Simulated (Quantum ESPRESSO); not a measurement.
**Collinear magnetic orders of CsNiCl3 with Quantum ESPRESSO**

Does CsNiCl3 prefer parallel or opposed moments?

Method: PBEsol; plane waves with GBRV 1.5 PBEsol potentials, no spin-orbit coupling, in Quantum ESPRESSO 7.5.

### 1. Starting point

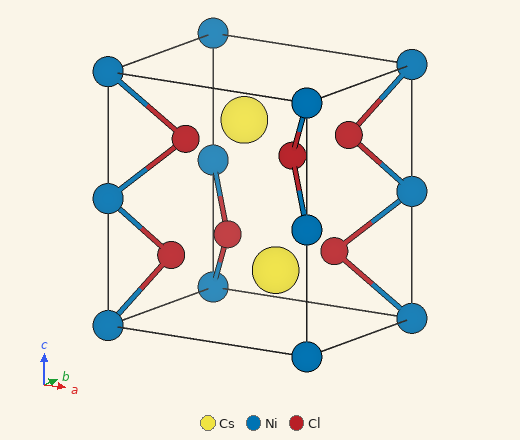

The cell as given, slightly off an axis (caesium yellow, nickel blue, chlorine red). Bonds to atoms that aren't drawn are left out. Some periodic images of atoms are drawn too.

The cell comes from the Crystallography Open Database.

### 2. Run 1 (ferro ++)

The signs are those of the starting moments on the seeded atoms, the atoms that are given a moment.

The input, pw.in:

```
&CONTROL
  calculation = 'scf'
  prefix = 'pwscf'
  outdir = './tmp'
  pseudo_dir = './pseudo'
  disk_io = 'nowf'
/
&SYSTEM
  ibrav = 0
  celldm(1) = 8
  nat = 10
  ntyp = 3
  ecutwfc = 40
  ecutrho = 280
  nbnd = 64
  occupations = 'smearing'
  smearing = 'fd'
  degauss = 0.00367493
  nspin = 2
  starting_magnetization(1) = 0
  starting_magnetization(2) = 0.1111
  starting_magnetization(3) = 0
/
&ELECTRONS
  conv_thr = 2d-08
  electron_maxstep = 150
  mixing_beta = 0.3
/
ATOMIC_SPECIES
Cs    132.9055 cs_pbesol_v1.uspp.F.UPF
Ni     58.6934 ni_pbesol_v1.4.uspp.F.UPF
Cl     35.4500 cl_pbesol_v1.4.uspp.F.UPF
CELL_PARAMETERS alat
   1.6815019272686    0.0000000000000    0.0000000000000
  -0.8407509636343    1.4562233855177    0.0000000000000
   0.0000000000000    0.0000000000000    1.3956808509189
ATOMIC_POSITIONS crystal
Cs      0.3333333333    0.6666666667    0.7500000000
Cs      0.6666666667    0.3333333333    0.2500000000
Ni      0.0000000000    0.0000000000    0.0000000000
Ni      0.0000000000    0.0000000000    0.5000000000
Cl      0.1543200000    0.3086400000    0.2500000000
Cl      0.8456800000    0.1543200000    0.7500000000
Cl      0.6913600000    0.8456800000    0.2500000000
Cl      0.8456800000    0.6913600000    0.7500000000
Cl      0.1543200000    0.8456800000    0.2500000000
Cl      0.3086400000    0.1543200000    0.7500000000
K_POINTS automatic
4 4 4 0 0 0
```

The run is started by

```console
> OMP_NUM_THREADS=1 mpirun -n 4 pw.x -nk 4 -in pw.in > pw.out
```

Output:

```text
Program PWSCF v.7.5 starts

     Message from routine setup:
     using ibrav=0 with symmetry is DISCOURAGED, use correct ibrav instead

     K-points division:     npool     =       4
     Subspace diagonalization in iterative solution of the eigenvalue problem:

     G-vector sticks info
     --------------------
     sticks:   dense  smooth     PW     G-vecs:    dense   smooth      PW
     Sum        3481    1993    559               138383    59757    8909

     Using Slab Decomposition

     bravais-lattice index     =            0
     lattice parameter (alat)  =       8.0000  a.u.
     unit-cell volume          =    1749.7720 (a.u.)^3
     number of atoms/cell      =           10
     number of atomic types    =            3
     number of electrons       =        96.00
     number of Kohn-Sham states=           64
     kinetic-energy cutoff     =      40.0000  Ry
     charge density cutoff     =     280.0000  Ry
     scf convergence threshold =      2.0E-08
     mixing beta               =       0.3000
     number of iterations used =            8  plain     mixing
     Exchange-correlation= SLA  PW   PSX  PSC
                           (   1   4  10   8   0   0   0)

     celldm(1)=   8.000000  celldm(2)=   0.000000  celldm(3)=   0.000000
     celldm(4)=   0.000000  celldm(5)=   0.000000  celldm(6)=   0.000000

     crystal axes: (cart. coord. in units of alat)
               a(1) = (   1.681502   0.000000   0.000000 )
               a(2) = (  -0.840751   1.456223   0.000000 )
               a(3) = (   0.000000   0.000000   1.395681 )

     reciprocal axes: (cart. coord. in units 2 pi/alat)
               b(1) = (  0.594706  0.343354 -0.000000 )
               b(2) = (  0.000000  0.686708  0.000000 )
               b(3) = (  0.000000 -0.000000  0.716496 )

     PseudoPot. # 1 for Cs read from file:
     cs_pbesol_v1.uspp.F.UPF
     Pseudo is Ultrasoft + core correction, Zval =  9.0
     Generated by new atomic code, or converted to UPF format
     Using radial grid of  905 points,  6 beta functions with:
                l(1) =   0
                l(2) =   0
                l(3) =   1
                l(4) =   1
                l(5) =   2
                l(6) =   2
     Q(r) pseudized with  6 coefficients,  rinner =    1.500   1.500   1.500
                                                       1.500   1.500

     PseudoPot. # 2 for Ni read from file:
     ni_pbesol_v1.4.uspp.F.UPF
     Pseudo is Ultrasoft + core correction, Zval = 18.0
     Generated by new atomic code, or converted to UPF format
     Using radial grid of  865 points,  6 beta functions with:
                l(1) =   0
                l(2) =   0
                l(3) =   1
                l(4) =   1
                l(5) =   2
                l(6) =   2
     Q(r) pseudized with 10 coefficients,  rinner =    0.980   0.980   0.980
                                                       0.980   0.980

     PseudoPot. # 3 for Cl read from file:
     cl_pbesol_v1.4.uspp.F.UPF
     Pseudo is Ultrasoft + core correction, Zval =  7.0
     Generated by new atomic code, or converted to UPF format
     Using radial grid of  909 points,  6 beta functions with:
                l(1) =   0
                l(2) =   0
                l(3) =   1
                l(4) =   1
                l(5) =   2
                l(6) =   2
     Q(r) pseudized with  8 coefficients,  rinner =    1.300   1.300   1.300
                                                       1.300   1.300

     atomic species   valence    mass     pseudopotential
     Cs                9.00   132.90550     Cs( 1.00)
     Ni               18.00    58.69340     Ni( 1.00)
     Cl                7.00    35.45000     Cl( 1.00)

     Starting magnetic structure
     atomic species   magnetization
     Cs              0.000
     Ni              0.111
     Cl              0.000

     24 Sym. Ops., with inversion, found (12 have fractional translation)

   Cartesian axes

     site n.     atom                  positions (alat units)
         1        Cs     tau(   1) = (  -0.0000000   0.9708156   1.0467606  )
         2        Cs     tau(   2) = (   0.8407510   0.4854078   0.3489202  )
         3        Ni     tau(   3) = (   0.0000000   0.0000000   0.0000000  )
         4        Ni     tau(   4) = (   0.0000000   0.0000000   0.6978404  )
         5        Cl     tau(   5) = (  -0.0000000   0.4494488   0.3489202  )
         6        Cl     tau(   6) = (   1.2922679   0.2247244   1.0467606  )
         7        Cl     tau(   7) = (   0.4515169   1.2314990   0.3489202  )
         8        Cl     tau(   8) = (   0.8407510   1.0067746   1.0467606  )
         9        Cl     tau(   9) = (  -0.4515169   1.2314990   0.3489202  )
        10        Cl     tau(  10) = (   0.3892341   0.2247244   1.0467606  )

     number of k points=    12  Fermi-Dirac smearing, width (Ry)=  0.0037
                       cart. coord. in units 2pi/alat
        k(    1) = (   0.0000000   0.0000000   0.0000000), wk =   0.0156250
        k(    2) = (   0.0000000   0.0000000   0.1791240), wk =   0.0312500
        k(    3) = (   0.0000000   0.0000000  -0.3582481), wk =   0.0156250
        k(    4) = (   0.0000000   0.1716770   0.0000000), wk =   0.0937500
        k(    5) = (   0.0000000   0.1716770   0.1791240), wk =   0.1875000
        [... 7 further k-points ...]

     Dense  grid:   138383 G-vectors     FFT dimensions: (  72,  72,  60)

     Smooth grid:    59757 G-vectors     FFT dimensions: (  60,  60,  48)

     Check: negative core charge=   -0.000003
     Generating pointlists ...
     new r_m :   0.3471 (alat units)  2.7770 (a.u.) for type    1
     new r_m :   0.2347 (alat units)  1.8777 (a.u.) for type    2
     new r_m :   0.2347 (alat units)  1.8777 (a.u.) for type    3

     Initial potential from superposition of free atoms

     starting charge      91.9245, renormalised to      96.0000

     negative rho (up, down):  4.709E-02 4.709E-02
     Starting wfcs are   76 randomized atomic wfcs

     Self-consistent Calculation

     iteration #  1     ecut=    40.00 Ry     beta= 0.30
     Davidson diagonalization with overlap
     ethr =  1.00E-02,  avg # of iterations =  5.2

     negative rho (up, down):  4.628E-02 4.594E-02

     total energy              =   -1009.47643290 Ry
     estimated scf accuracy    <      10.60833192 Ry

     total magnetization       =     4.12 Bohr mag/cell
     absolute magnetization    =     4.48 Bohr mag/cell

     iteration #  2     ecut=    40.00 Ry     beta= 0.30
     Davidson diagonalization with overlap
     ethr =  1.00E-02,  avg # of iterations =  3.0

     negative rho (up, down):  4.557E-02 4.506E-02

     total energy              =   -1010.80121607 Ry
     estimated scf accuracy    <       9.09015984 Ry

     total magnetization       =     1.79 Bohr mag/cell
     absolute magnetization    =     1.87 Bohr mag/cell

     iteration #  3     ecut=    40.00 Ry     beta= 0.30
     Davidson diagonalization with overlap
     ethr =  9.47E-03,  avg # of iterations =  2.0

     negative rho (up, down):  4.491E-02 4.415E-02

     total energy              =   -1012.01706252 Ry
     estimated scf accuracy    <       0.41605234 Ry

     total magnetization       =     4.00 Bohr mag/cell
     absolute magnetization    =     4.13 Bohr mag/cell

     [... further iterations left out ...]

     iteration # 11     ecut=    40.00 Ry     beta= 0.30
     Davidson diagonalization with overlap
     ethr =  2.82E-09,  avg # of iterations =  2.0

     negative rho (up, down):  4.440E-02 4.273E-02

     total energy              =   -1012.06129002 Ry
     estimated scf accuracy    <       0.00000025 Ry

     total magnetization       =     4.00 Bohr mag/cell
     absolute magnetization    =     4.18 Bohr mag/cell

     iteration # 12     ecut=    40.00 Ry     beta= 0.30
     Davidson diagonalization with overlap
     ethr =  2.63E-10,  avg # of iterations =  3.9

     negative rho (up, down):  4.440E-02 4.273E-02

     total energy              =   -1012.06129335 Ry
     estimated scf accuracy    <       0.00000042 Ry

     total magnetization       =     4.00 Bohr mag/cell
     absolute magnetization    =     4.18 Bohr mag/cell

     iteration # 13     ecut=    40.00 Ry     beta= 0.30
     Davidson diagonalization with overlap
     ethr =  2.63E-10,  avg # of iterations =  2.0

     negative rho (up, down):  4.440E-02 4.272E-02

     total energy              =   -1012.06129496 Ry
     estimated scf accuracy    <       0.00000003 Ry

     total magnetization       =     4.00 Bohr mag/cell
     absolute magnetization    =     4.18 Bohr mag/cell

     iteration # 14     ecut=    40.00 Ry     beta= 0.30
     Davidson diagonalization with overlap
     ethr =  3.28E-11,  avg # of iterations =  3.2

     negative rho (up, down):  4.440E-02 4.272E-02

     Magnetic moment per site  (integrated on atomic sphere of radius R)
     atom   1 (R=0.347)  charge=  7.3982  magn=  0.0057
     atom   2 (R=0.347)  charge=  7.3982  magn=  0.0057
     atom   3 (R=0.235)  charge= 16.2761  magn=  1.4583
     atom   4 (R=0.235)  charge= 16.2761  magn=  1.4583
     atom   5 (R=0.235)  charge=  5.2398  magn=  0.1428
     atom   6 (R=0.235)  charge=  5.2398  magn=  0.1428
     atom   7 (R=0.235)  charge=  5.2398  magn=  0.1428
     atom   8 (R=0.235)  charge=  5.2398  magn=  0.1428
     atom   9 (R=0.235)  charge=  5.2398  magn=  0.1428
     atom  10 (R=0.235)  charge=  5.2398  magn=  0.1428

     End of self-consistent calculation

     [... lines left out ...]
     the Fermi energy is     5.1820 ev

!    total energy              =   -1012.06129648 Ry
     estimated scf accuracy    <          4.3E-10 Ry
     smearing contrib. (-TS)   =      -0.00000593 Ry
     internal energy E=F+TS    =   -1012.06129054 Ry

     The total energy is F=E-TS. E is the sum of the following terms:
     one-electron contribution =    -903.59128448 Ry
     hartree contribution      =     486.03077463 Ry
     xc contribution           =    -186.73369357 Ry
     ewald contribution        =    -407.76708713 Ry

     total magnetization       =     4.00 Bohr mag/cell
     absolute magnetization    =     4.18 Bohr mag/cell

     convergence has been achieved in  14 iterations

=------------------------------------------------------------------------------=
   JOB DONE.
=------------------------------------------------------------------------------=
```

The job ended after 96 s (4 MPI ranks of Arm Neoverse V2, shared host; peak memory 1.2 GiB; 6.4 min of CPU time).

Spin moment in the atom's sphere by atom:

```tsv
atom	spin moment in the atom's sphere (μB)
Cs1	0.01
Cs2	0.01
Ni3	1.46
Ni4	1.46
Cl5	0.14
Cl6	0.14
Cl7	0.14
Cl8	0.14
Cl9	0.14
Cl10	0.14
```

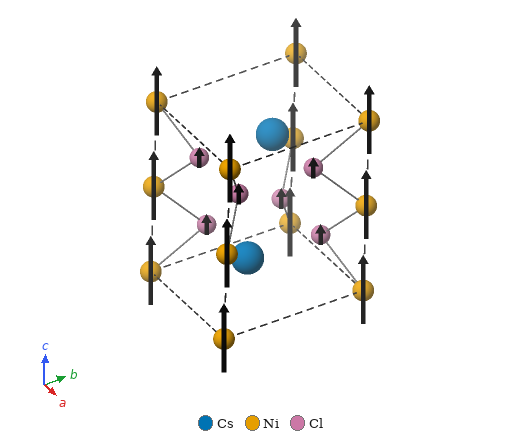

Spin moment in the atom's sphere as arrows, the longest 1.46 μB. Up and down stand for the sign. Arrows give size and sign along the axis of quantisation, drawn up and down the page. Each arrow also spans its atom, so small moments look longer than they are. Bonds to atoms that aren't drawn are left out. Some periodic images of atoms are drawn too.

Read from the output:

* smearing term TS: 8.07e-5 eV
* magnetization: 4 μB
* absolute magnetization: 4.183 μB
* final state: ferromagnetic

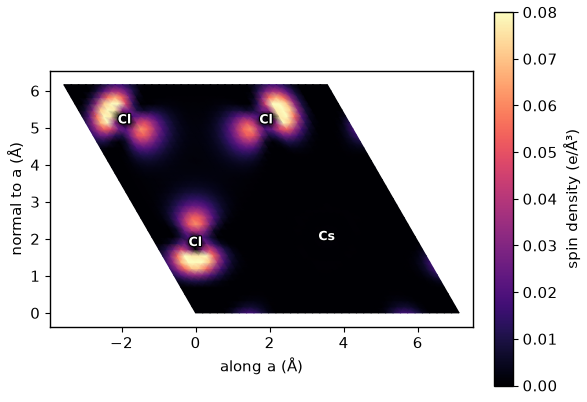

Spin density in the ab plane at fractional z = 0.250, with atoms of Cs and Cl within 0.2 Å of it.

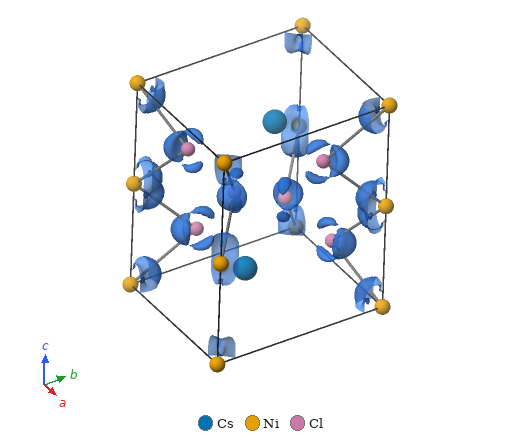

Surface of spin density = 0.068 e/Å³, which holds about 70 % of the integral of its size. Bonds to atoms that aren't drawn are left out.

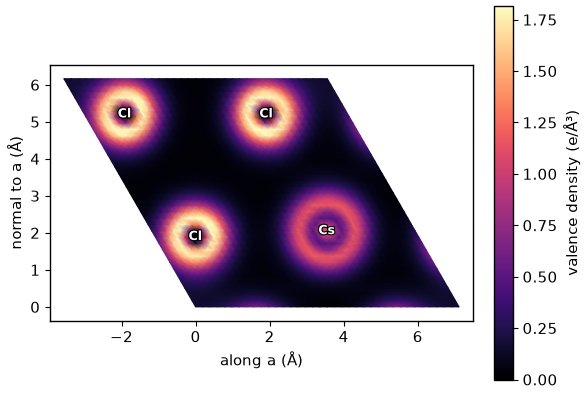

Valence density in the ab plane at fractional z = 0.250, with atoms of Cs and Cl within 0.2 Å of it. It is the smooth field of the valence electrons, not physical close to the nuclei.

(Part 1 of 2 ends here.)

[Logs and program files are shortened in this print: banners, set-up blocks, solver, clock and traceback lines can be left out without a mark of their own.]

[Logs are printed without paths, hosts, clocks, repeated set-up lines and the standing remarks that a program may print on its own settings, such as how far it seeks lower states.]

[Hosts, paths, dates, database ids (printed as entryN), source tags and the programs' standing remarks are cut or masked in the printed files.]

[Where a cell is said to come from a database of computed structures, the database is the Materials Project.]
